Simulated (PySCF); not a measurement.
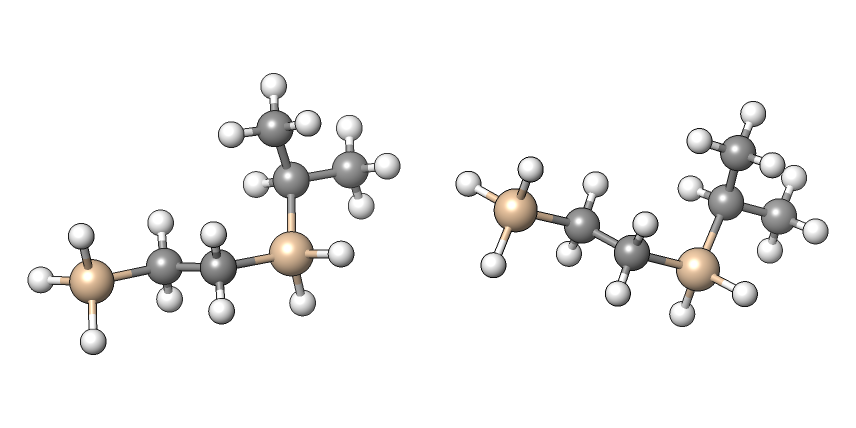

Figure drawn from computed geometries.

Two views of one molecule. Colours: carbon grey, silicon light orange, hydrogen white.

> Which formula does it have?

C₅H₁₆Si₂, 23 atoms: 5 carbon, 16 hydrogen and 2 silicon.

> Name some functional groups or characteristic bonds that it holds.

Among them: Si–H bond.

> Describe its rings.

It has no ring.

> Write the SMILES.

CC(C)[SiH2]CC[SiH3]

> Count the bonded pairs by element.

11 C–H, 5 Si–H, 3 C–C, 3 C–Si.

The PBE0-D3(BJ)/def2-SVP geometry optimisation behind this (23 atoms in its input) needed 4 min (wall time) on one thread of Intel Xeon at 2.7 GHz, with a peak memory of 0.89 GiB. The host was shared with other jobs.
